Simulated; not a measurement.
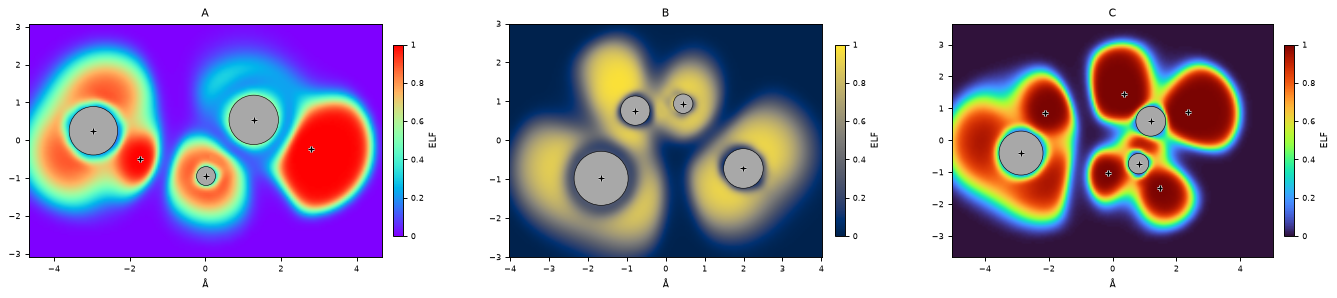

The electron localisation function of 3 systems, each on a plane through atoms (crosses mark nuclei in the plane; grey discs cover the cores).

Level of theory: RKS PBE0-D4/def2-TZVPP.

System 1: BH$_{4}$N···H$_{2}$Se, the plane of atoms H3, B1 and H4. The reactant side of a reaction path; geometry: PBE0-D4/def2-TZVP.

```xyz
9

B    -1.1762   -0.4130    0.8906
N    -0.5315    0.8057    0.7906
H    -2.1635   -0.5074    1.5612
H    -0.7302   -1.3559    0.2976
H     1.4220    0.1523   -2.6061
Se    2.2850   -0.0720   -1.4410
H     0.3042    0.9401    0.2398
H    -0.8495    1.6361    1.2609
H     1.4397   -1.1859   -0.9936
```

System 2: CClFI (charge +1), the molecular plane. Geometry: PBE0-D4/def2-TZVP; core potentials replace the inner electrons of I; at this geometry the atoms fall into two loosely joined parts.

```xyz
4

F     0.7976   -0.3176    0.5911
C     0.7617    0.7877    0.0205
Cl   -0.8447   -1.8855    0.4818
I    -0.7061    1.4226   -1.0925
```

System 3: FH$_{3}$Sn···HBr, the plane of atoms F2, Sn1 and H3. The reactant side of a reaction path; geometry: PBE0-D4/def2-TZVP; core potentials replace the inner electrons of Sn.

```yaml
atoms:
  - { symbol: Sn, position_ang: [-0.6385, -0.9398, -0.0316] }
  - { symbol: F, position_ang: [1.1453, -0.2268, -0.3648] }
  - { symbol: H, position_ang: [-0.4749, -2.5807, -0.4352] }
  - { symbol: H, position_ang: [-1.6314, -0.0504, -1.0808] }
  - { symbol: H, position_ang: [-0.8913, -0.6407, 1.6189] }
  - { symbol: H, position_ang: [1.3597, 1.5319, -0.0359] }
  - { symbol: Br, position_ang: [1.1311, 2.9066, 0.3294] }
```

> Match each panel to its system.

Panel A is system 3, FH$_{3}$Sn···HBr: the plane holds Sn, F, H and Br. F2···H6 (1.80 Å): the ELF dips to about 0.10 between them. Panel B is system 2, CClFI: the plane holds F, C, Cl and I. Cl3···F1 (2.27 Å): the ELF dips to about 0.15 between them. Panel C is system 1, BH$_{4}$N···H$_{2}$Se: the plane holds B, N, H and Se. Se6···H7 (2.79 Å): the ELF dips to about 0.05 between them: a non-bonded, intermolecular contact.

Timing: 3 timed runs behind this (PBE0-D4/def2-TZVPP; inputs of 4 to 9 atoms) needed 1.6 to 3.1 s of wall time each, on 2 to 4 threads of Arm Neoverse V1 or Arm Neoverse V2. Launch command of the longest: `dft run in.yaml --threads 2 --pin off --events-out ev --progress --plain --max-ram 4352MiB`. The hosts were shared, and the program was a development build.
